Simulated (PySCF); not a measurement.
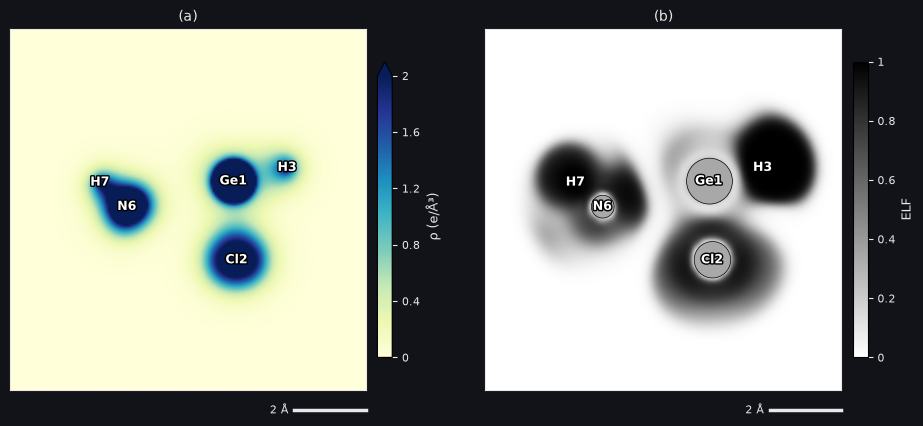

*ClGeH3···NH3···NH3 (SMILES [Cl][GeH3].N.N). (a) electron density; (b) electron localisation function on the plane of atoms Cl2, Ge1 and H3. Grey discs cover the atomic cores in the ELF map.*

Geometry: PBE0-D3(BJ)/def2-SVPD.

Computed with wB97M-D3(BJ)/def2-SVPD, SCF density, gas phase (PySCF 2.14.0).

```yaml
atoms:
  - { symbol: Ge, position_ang: [-0.3238, -0.1717, -0.2680] }
  - { symbol: Cl, position_ang: [1.7928, 0.1494, 0.2350] }
  - { symbol: H, position_ang: [-0.8326, 1.2723, -0.4562] }
  - { symbol: H, position_ang: [-0.3873, -0.9416, -1.5829] }
  - { symbol: H, position_ang: [-1.0022, -0.8271, 0.9314] }
  - { symbol: N, position_ang: [0.6471, -3.0568, 0.1176] }
  - { symbol: H, position_ang: [0.0538, -3.8783, 0.0465] }
  - { symbol: H, position_ang: [1.4224, -3.1933, -0.5250] }
  - { symbol: H, position_ang: [1.0420, -3.0343, 1.0627] }
  - { symbol: N, position_ang: [1.9623, -2.2258, 2.8068] }
  - { symbol: H, position_ang: [1.4324, -2.0102, 3.6461] }
  - { symbol: H, position_ang: [2.9020, -2.4767, 3.0993] }
  - { symbol: H, position_ang: [2.0322, -1.3675, 2.2621] }
```

Read the bonding off the picture.

The section cuts through Ge, Cl, H and N sites.
Ge–Cl (2.20 Å): ρ is about 0.66 e/Å³ halfway; the ELF peaks at about 0.85 in the valence shell of Cl, 0.9 Å from its nucleus, and is about 0.65 at the midpoint.
N–H (1.02 Å): ρ is about 2.8 e/Å³ halfway; the ELF climbs to about 1 towards the hydrogen, as it does in any bond to H: a covalent bond by its length.
Ge–H (1.54 Å): ρ at the midpoint is about 1 e/Å³; the ELF climbs to about 1 towards the hydrogen.
The ELF also peaks beside Cl2, away from the bonds: lone-pair regions.

Run time: the PySCF run behind this (13 atoms in its input) took 68 s of wall time on one thread of Arm Neoverse V1, with a peak memory of 0.66 GiB. The host was shared with other jobs.
